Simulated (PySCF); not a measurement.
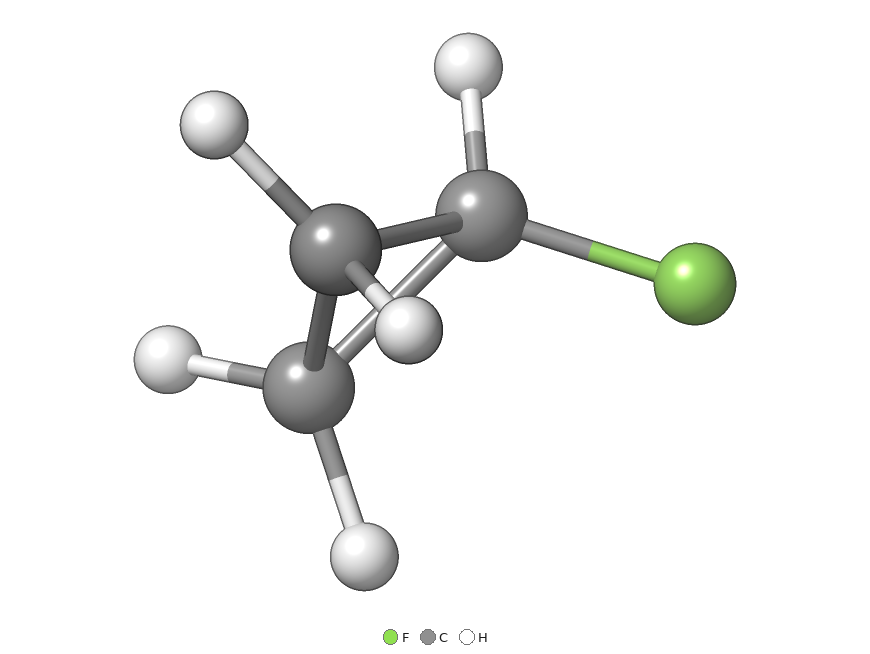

Every bond is drawn as one stick, whatever its order.

> What is the molecular formula?

C3H5F, 9 atoms: 3 carbon, 5 hydrogen and 1 fluorine.

> Does it have rings?

Independent rings (smallest set): 1 of 3 members.

> Name some functional groups or characteristic bonds that it holds.

Among them: C–F bond.

> Give a SMILES string for it.

FC1CC1

> How many bonds of each kind are drawn?

5 C–H, 3 C–C, 1 C–F.

The parts below concern this one geometry. Atoms keep their numbers from picture to picture. The geometry was computed by an optimisation with PBE0-D3(BJ)/def2-TZVP. No frequency run is at hand to confirm it as a minimum.

Geometry

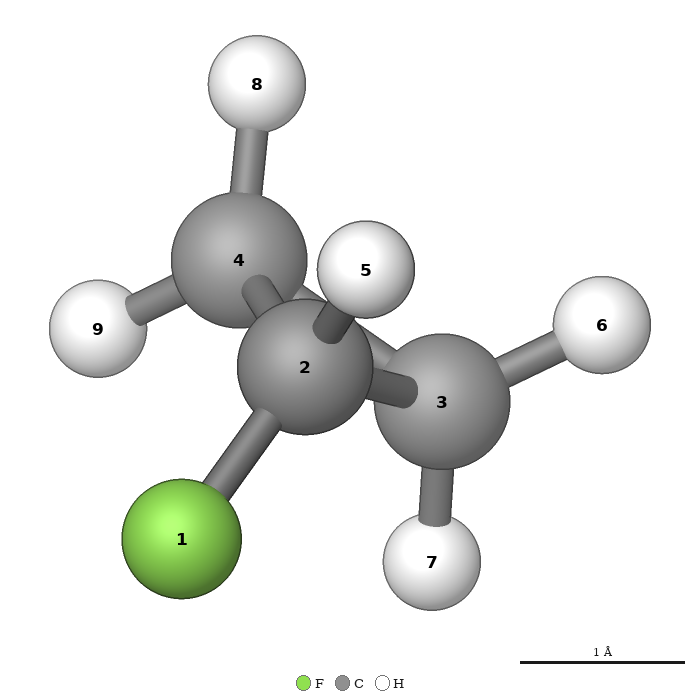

The atoms are numbered. No frequency run is at hand to confirm it as a minimum.

What are the angles F1–C2–C3, F1–C2–H5, C3–C2–C4, C3–C2–H5, C2–C3–C4, C2–C3–H6, C2–C3–H7, C4–C3–H6, C4–C3–H7?

```csv
angle,degrees
F1–C2–C3,117.6
F1–C2–H5,111.4
C3–C2–C4,61.3
C3–C2–H5,120.4
C2–C3–C4,59.4
C2–C3–H6,118.6
C2–C3–H7,116.4
C4–C3–H6,119.3
C4–C3–H7,116.8
```

Levels of theory compared

No frequency run is at hand to confirm it as a minimum. Program: PySCF 2.14.0.

Compare HOMO–LUMO gap (eV) at these levels: B3LYP/pcJ-2; B97-2/pcJ-2; B97-2/pcSseg-2; KT3/pcSseg-2; PBE0/pcJ-2; PBE0/pcSseg-2; WP04/pcSseg-2 in chloroform (IEF-PCM); ωB97X-D/pcSseg-2; ωB97X-D/pcSseg-2 in chloroform (IEF-PCM).

| level | HOMO–LUMO gap (eV) |
| --- | --- |
| B3LYP/pcJ-2 | 8.60 |
| B97-2/pcJ-2 | 8.88 |
| B97-2/pcSseg-2 | 8.79 |
| KT3/pcSseg-2 | 6.77 |
| PBE0/pcJ-2 | 9.14 |
| PBE0/pcSseg-2 | 9.05 |
| WP04/pcSseg-2 in chloroform (IEF-PCM) | 9.08 |
| ωB97X-D/pcSseg-2 | 12.64 |
| ωB97X-D/pcSseg-2 in chloroform (IEF-PCM) | 12.83 |

Spin–spin coupling

No frequency run is at hand to confirm it as a minimum. Properties computed with PBE0/pcJ-2 indirect spin-spin coupling, non-relativistic, gas phase (PySCF 2.14.0). Isotopes: 13C, 19F, 1H.

Give the spin–spin coupling constants of these pairs, with the number of bonds between them: C2/C4, C3/H6, F1/C3, F1/C4, C2/H9, C3/H9, C3/H8, C3/H5, C4/H6, F1/H6, F1/H7, H5/H7, H5/H6, H6/H9.

| pair | bonds apart | J (Hz) |
| --- | --- | --- |
| C2, C4 | 1 | 15.5 |
| C3, H6 | 1 | 158.8 |
| F1, C3 | 2 | 9.3 |
| F1, C4 | 2 | 9.3 |
| C2, H9 | 2 | −5.2 |
| C3, H9 | 2 | −2.7 |
| C3, H8 | 2 | −3.3 |
| C3, H5 | 2 | 1.1 |
| C4, H6 | 2 | −3.3 |
| F1, H6 | 3 | 8.0 |
| F1, H7 | 3 | 20.1 |
| H5, H7 | 3 | 2.6 |
| H5, H6 | 3 | 6.7 |
| H6, H9 | 3 | 8.1 |

Density functionals are unreliable for couplings to fluorine, so those rows may be far off.

Dipole moment

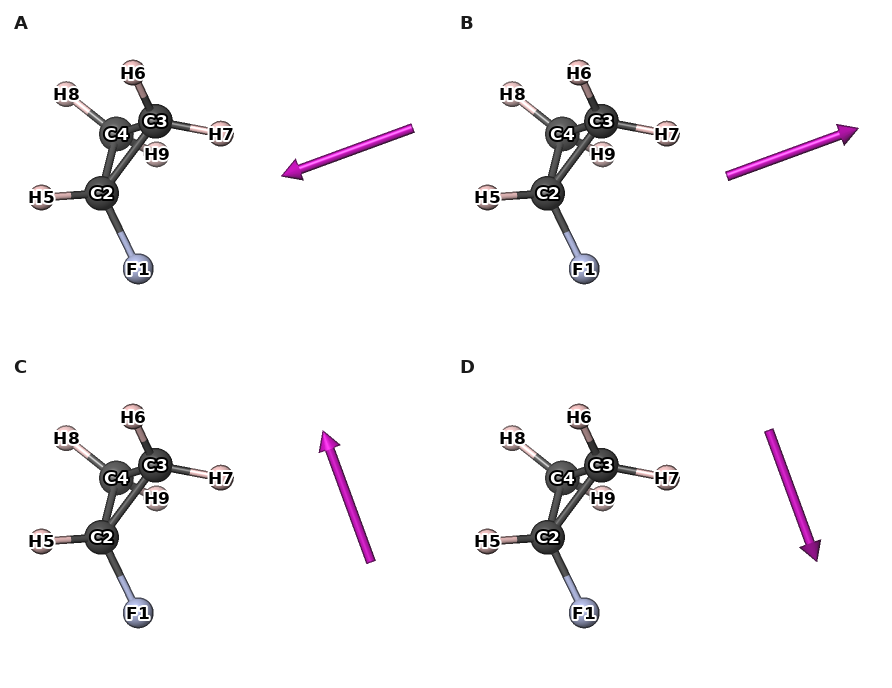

The same molecule four times, each with an arrow. No frequency run is at hand to confirm it as a minimum. Method: B97-2/pcJ-2, gas phase (PySCF 2.14.0).

> Which arrow points along the dipole moment, from the negative to the positive end?

C. The dipole moment is 1.75 D; it points from the side of F1 to the side of H6, H8 (the outermost atoms at the two ends).

Time and hardware: 10 timed runs behind this (inputs of 9 atoms) needed 14 to 52 s of wall time each (median 19 s), on one thread of Arm Neoverse V1. Of these: B97-2/pcSseg-2 NMR shielding, 14 s; wB97X-D/pcSseg-2 NMR shielding (2 runs), 17 to 18 s each; PBE0/pcSseg-2 NMR shielding, 18 s; PBE0-D3(BJ)/def2-TZVP geometry optimisation, 49 s; B97-2/pcJ-2 indirect spin-spin coupling, 49 s; PBE0/pcJ-2 indirect spin-spin coupling, 52 s. Each time covers all that its run computed. The hosts were shared, so the times are rough.
